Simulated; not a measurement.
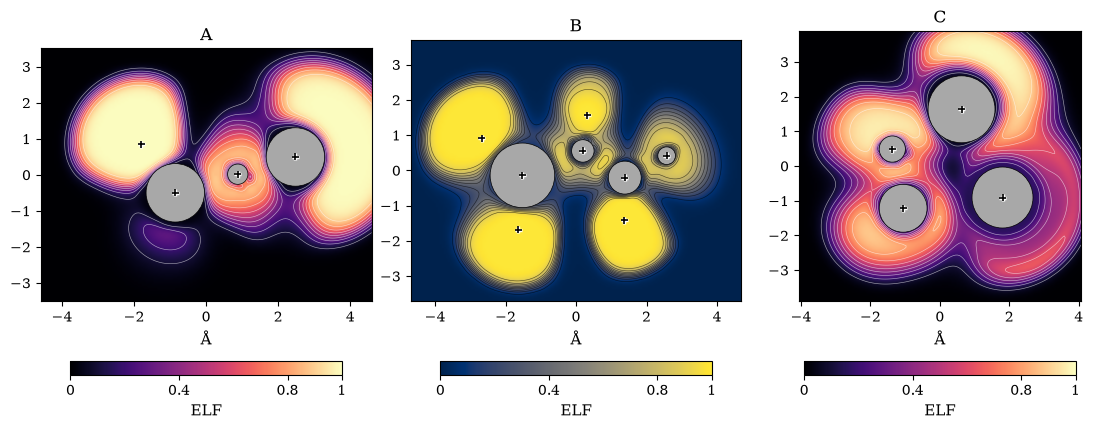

The electron localisation function of 3 systems, each on a plane through atoms (crosses mark nuclei in the plane; grey discs cover the cores).

The calculation used isolated molecule in a Gaussian basis; Kohn-Sham density functional theory, functional PBE0.

System 1: Al₂H₃O (SMILES [Al][O][AlH3-]) (charge −1), the plane of atoms O3, Al1 and H6. Geometry: PBE0-D3(BJ)/def2-SVPD.

```xyz
6

Al   -0.4018   -0.6479   -0.5261
Al    0.3474    2.4097    0.9538
O    -0.0129    0.9419    0.2435
H    -1.7501   -1.2568    0.1864
H    -0.6628   -0.4020   -2.1285
H     0.8708   -1.6612   -0.3024
```

System 2: BFGaH₄N, the molecular plane. Geometry: r2SCAN-D4/def2-SVP.

| atom | x (Å) | y (Å) | z (Å) |
| --- | --- | --- | --- |
| B | -0.4897 | -1.3043 | 0.1050 |
| F | -0.8031 | -2.2777 | 0.9716 |
| Ga | 0.4899 | 1.3682 | -0.4711 |
| N | 0.0099 | -0.0748 | 0.5800 |
| H | 0.3208 | 1.1901 | -2.0027 |
| H | 1.0151 | 2.6141 | 0.2993 |
| H | 0.1054 | 0.0001 | 1.5932 |
| H | -0.6482 | -1.5156 | -1.0753 |

System 3: CMgSeZn, the molecular plane. Geometry: B3LYP-D3(BJ)/def2-SVP.

```xyz
4

C     0.0988   -1.4648    0.0735
Mg    1.1341    0.1591    1.3303
Se   -1.3560   -0.8215   -0.6170
Zn   -1.0136    1.7840    0.5581
```

**Which map belongs to which system?**

Panel A is system 1, Al₂H₃O: the plane holds Al, O and H. Al–O (1.67 Å): the ELF peaks at about 0.85 in the valence shell of O, 0.6 Å from its nucleus, and is about 0.40 at the midpoint. Panel B is system 2, BFGaH₄N: the plane holds B, F, Ga, N and H. B–F (1.34 Å): the ELF peaks at about 0.85 between the atoms, as expected for a shared but strongly polarised pair. Panel C is system 3, CMgSeZn: the plane holds C, Mg, Se and Zn. C–Se (1.73 Å): the ELF peaks at about 0.85 between the atoms; localised, covalent bonding.

Run times: 3 timed runs behind this (inputs of 4 to 8 atoms) took 5.1 to 7.5 s of wall time each, on 1 to 2 threads of Arm Neoverse V1 or Arm Neoverse V2. Launch command of the longest: `dft run input.yaml --threads 2 --pin off --max-ram 4350MiB --events-out events.jsonl --progress --plain --runs-dir runs`. The hosts were shared, and the program was a development build.
